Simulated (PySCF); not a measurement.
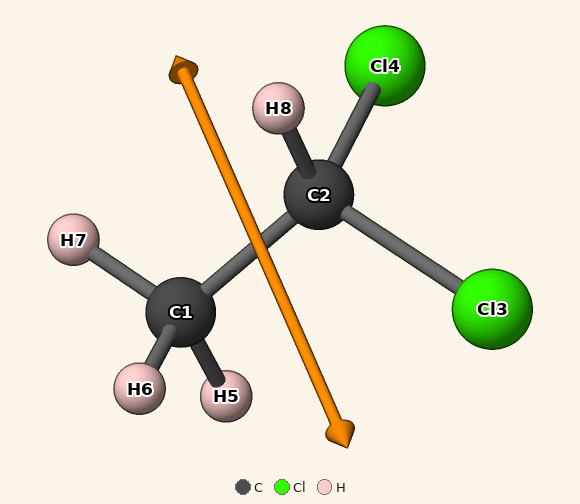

The double arrow shows the direction of the transition dipole to excited singlet state 2 (its length means nothing). The computed structure is the end point of a PBE0-D3(BJ)/def2-SVP optimisation. No frequency run is at hand to confirm it as a minimum. Properties computed with TDDFT PBE0/def2-SVPD, vertical, gas phase, core orbitals frozen in the response (PySCF 2.14.0).

**How is the transition polarised?**

Close to the long direction Cl3···Cl4.

**Give its energy, strength and character.**

7.03 eV (176 nm), oscillator strength 0.022, mainly HOMO → LUMO (weight 0.94); transition dipole 0.91 D.

The TDDFT PBE0/def2-SVPD run behind this (8 atoms in its input) took 36 s of wall time on one thread of Arm Neoverse V1, with a peak memory of 0.55 GiB. The host was shared with other jobs.
